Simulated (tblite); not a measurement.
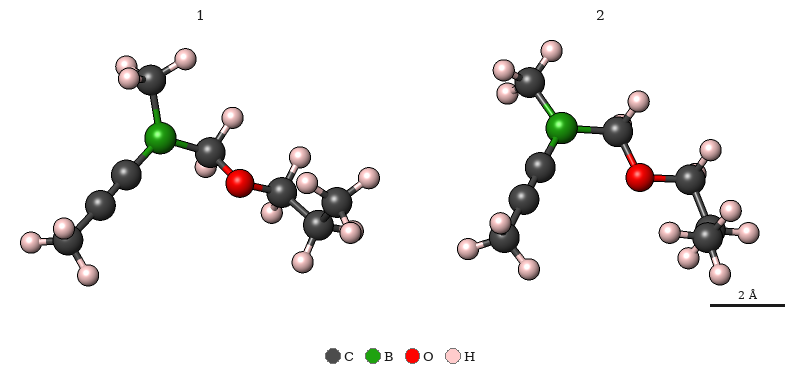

Two geometries of C8H15BO, drawn at one scale. One is the start of a relaxation, the other its converged end. Style: ball-and-stick. Shown at a tilt.

Computed with tblite, GFN2-xTB geometry optimisation, gas phase. 

Q: Which geometry has the lower energy?

A: Structure 2 is the relaxed one. After 230 geometry steps the energy has fallen by 0.726 eV. The largest move after the best rigid fit is that of an H atom, 1.69 Å. Largest moves by element: H 1.69 Å, C 1.24 Å, O 0.33 Å, B 0.28 Å. Some distances before and after: B–C 1.616 → 1.579 Å, C–H 1.127 → 1.092 Å, B–C 1.531 → 1.497 Å, C–C 1.504 → 1.525 Å. Among the angles between lasting bonds that change: C–O–C 104.9° → 113.6°, B–C–H 104.9° → 112.7°, H–C–H 114.0° → 107.0°. Among other motions, groups turn about B–C by about 60°, C–C by about 20°.

The GFN2-xTB geometry optimisation behind this (25 atoms in its input) took 3.5 s of wall time on one thread of Arm Neoverse N1, with a peak memory of 0.18 GiB. The host was shared with other jobs, which can slow a run.
